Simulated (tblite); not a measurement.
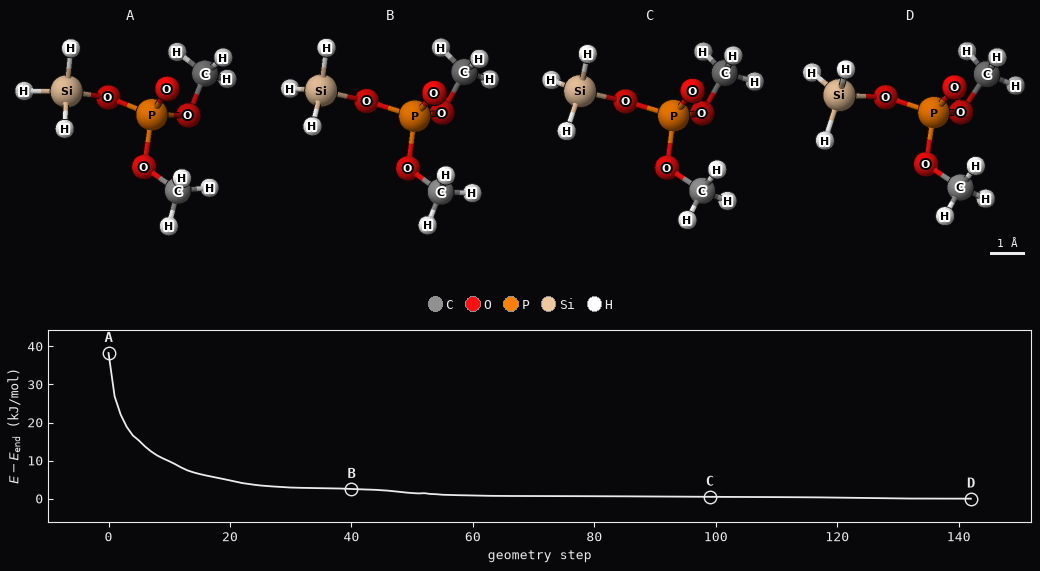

Frames of a relaxation of C₂H₉O₄PSi, marked on the history of the run. The picture is a ball-and-stick view, seen at a tilt.

These are results of GFN2-xTB geometry optimisation, gas phase in tblite 0.8.0, not measurements. 

### What happens along the run?

The energy falls by 38.3 kJ/mol in 142 geometry steps. An H atom moves most after the best rigid fit: 0.92 Å. By element the largest moves are H 0.92 Å, O 0.32 Å, Si 0.27 Å, C 0.13 Å, P 0.09 Å. Near-neighbour distances that change, for instance: O–P 1.507 → 1.462 Å, O–P 1.623 → 1.598 Å, H–Si 1.484 → 1.459 Å, O–P 1.594 → 1.570 Å. Bond angles that change, for instance: P–O–Si 110.9° → 130.4°, O–Si–H 108.9° → 97.6°, H–Si–H 108.4° → 113.8°. Among other motions, groups turn about C–O by about 35°, C–O by about 30°, O–Si by about 25°. Cost: 0.82 s on 1 thread of Arm Neoverse V2, on a shared host. From step 0 to 40: an H atom moves most (0.39 Å), energy −35.7 kJ/mol. From step 40 to 99: an H atom moves most (0.45 Å), energy −2.05 kJ/mol. From step 99 to 142: an H atom moves most (0.56 Å), energy −0.48 kJ/mol.

| step | E − E(0), kJ/mol |
| --- | --- |
| 0 | 0.00 |
| 1 | -11.37 |
| 2 | -16.17 |
| 3 | -19.41 |
| 4 | -21.65 |
| 5 | -22.97 |
| 6 | -24.53 |
| 7 | -25.83 |
| 8 | -26.90 |
| 9 | -27.70 |
| 10 | -28.42 |
| 17 | -32.48 |
| 24 | -34.60 |
| 31 | -35.38 |
| 38 | -35.58 |
| 45 | -36.02 |
| 52 | -36.81 |
| 59 | -37.39 |
| 66 | -37.55 |
| 73 | -37.58 |
| 79 | -37.60 |
| 86 | -37.65 |
| 93 | -37.74 |
| 100 | -37.78 |
| 107 | -37.81 |
| 114 | -37.87 |
| 121 | -38.02 |
| 128 | -38.18 |
| 135 | -38.23 |
| 142 | -38.25 |
